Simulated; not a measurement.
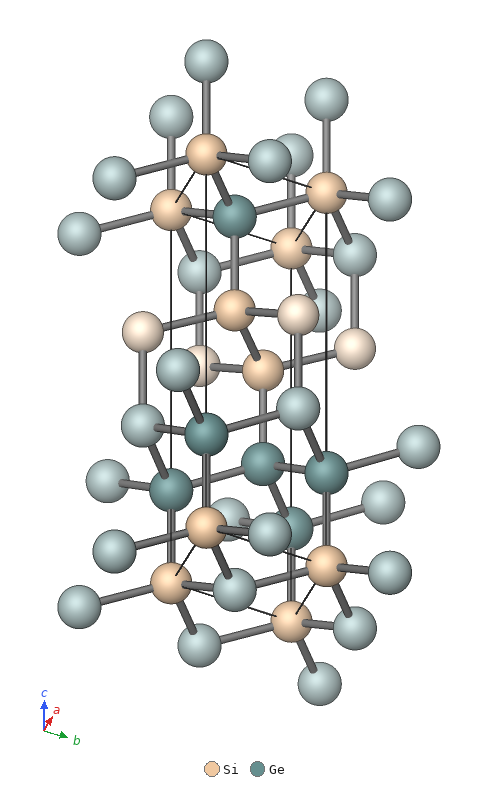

This ball-and-stick model is shown from a general direction. The frame is the conventional unit cell; atoms at its boundary are shown with their periodic copies. Atoms of adjacent cells appear where they bond to atoms in the box, in fainter colours.

SiGe, space group P3m1 (No. 156), a = 3.93 Å, b = 3.93 Å, c = 9.60 Å, α = 90.00°, β = 90.00°, γ = 120.00°.

The numbers come from difference of finished runs, DFT, r2SCAN, plane waves, PAW, using plane-wave cutoff 500 eV.

> How large a gap does the method give, if there is one?

A semiconductor at this level, with a gap of 0.66 eV.

Starting structure: a structure type filled with these elements by a generator (whether the compound takes this form wasn't checked). Earlier steps of the study may have refined or changed the cell and positions. The program was used for an electronic-structure calculation on it.
